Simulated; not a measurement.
```sh
dft run in.yaml --threads 2 --pin off --events-out ev --progress --plain --max-ram 4352MiB
```

```yaml
crystal:
  periodic: [false, false, false]
  atoms:
    - {symbol: Si, position_ang: [0.099783, 1.414422, -0.226221]}
    - {symbol: C, position_ang: [0.323581, -0.257192, -0.526223]}
    - {symbol: B, position_ang: [-0.266076, -1.193999, 0.493706]}
    - {symbol: Cl, position_ang: [-0.125122, -2.945609, 0.332086]}
    - {symbol: H, position_ang: [0.594455, 2.506154, -1.096813]}
    - {symbol: H, position_ang: [-0.628778, 1.893806, 0.965224]}
    - {symbol: H, position_ang: [0.858936, -0.610918, -1.401662]}
    - {symbol: H, position_ang: [-0.856781, -0.806665, 1.459903]}
basis:
  gaussian: {orbitals: def2-TZVPP}
hamiltonian: {xc: {name: B3LYP}, dispersion: d4}
```

Work out the structure from the coordinates.

It has 8 atoms: 1 carbon, 4 hydrogen, 1 boron, 1 chlorine and 1 silicon (CH₄BClSi). The point group is Cs. All atoms lie on one plane. Coordination: 1 Si trigonal planar; 1 C trigonal planar; 1 B trigonal planar.

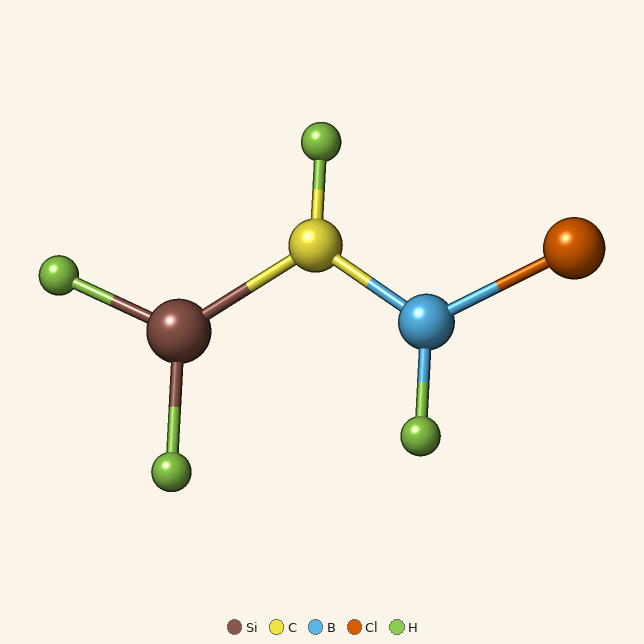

Run time: a run of the B3LYP-D4/def2-TZVPP calculation behind this (8 atoms in its input) needed 3.2 s of wall time on 2 threads of Intel Xeon Platinum 8259CL. The host was shared, so the time is rough. The program was a development build.
